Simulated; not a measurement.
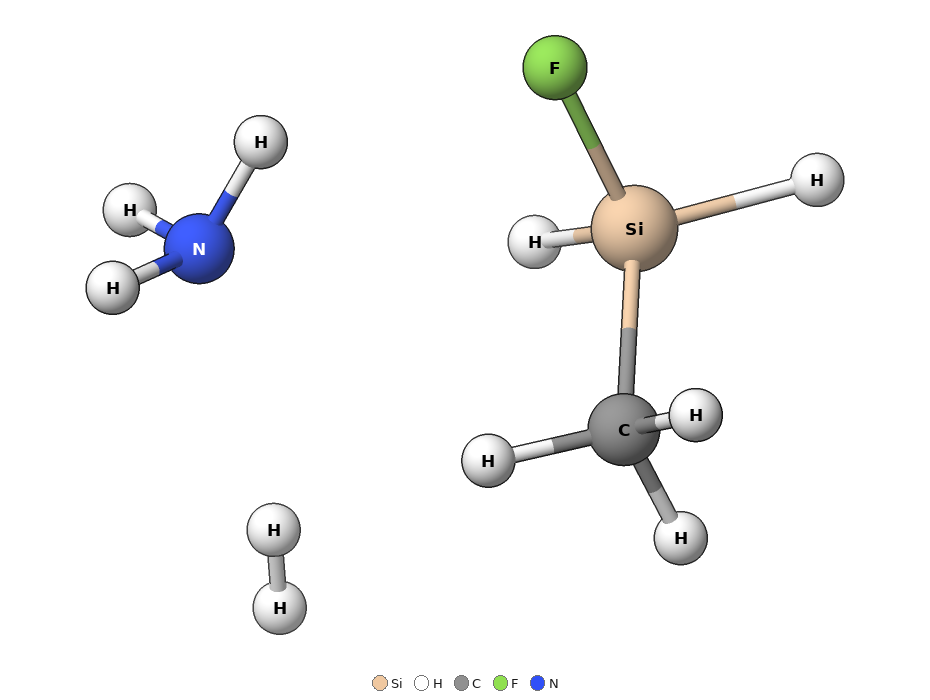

Source: calculation with the program.

Ball-and-stick drawing of a structure. Every bond is drawn as one stick, whatever its order.

Identify the structure.

Formula CH10FNSi. Judged by distances it falls into 3 fragments: CH5FSi, H2, NH3. The point group is C1. Coordination: 1 Si tetrahedral; 1 C tetrahedral; 1 N trigonal pyramidal.

Run time: the PBE0-D4/def2-TZVP run behind this (14 atoms in its input) took 56 s on 8 threads of Arm Neoverse V2. The host was shared with other jobs. The program was a development build.
